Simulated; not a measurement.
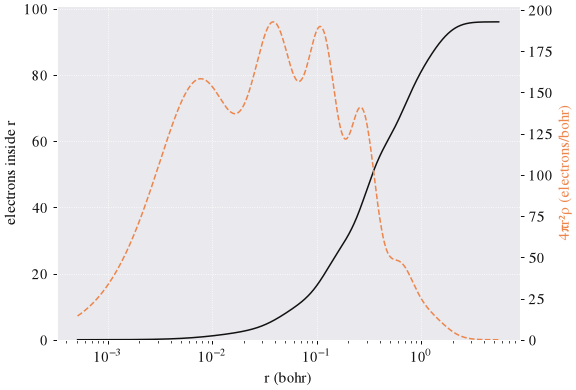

The Cf²⁺ ion; electrons: [Rn] 5f10 (open shells shared over both j by 2j + 1). All numbers are computed, not measured: Dirac Kohn-Sham, PBE, spin-unpolarised, spherical densities, point nucleus (the in-house radial solver).

```
Z 98
configuration [Rn] 5f10
relativity Dirac
functional pbe,pbe
spin unpolarised
j_filling average
nucleus point
c 137.035999084
```

The plot shows the number of electrons inside radius r (solid) and the radial density 4πr²ρ (dashed).

Question: Describe it and give its main numbers.

Answer: The count levels off at 96 electrons. Half of them lie within 0.323 bohr, 90 % within 1.27 bohr and 99 % within 2.43 bohr. The radial density has minima at 0.0165, 0.0673 and 0.189 bohr, where the count stands at 2.1, 10.8 and 30.2; these part the shells that the density resolves.

Cost: the run behind this took 0.21 s (wall time) on one thread (processor not recorded).
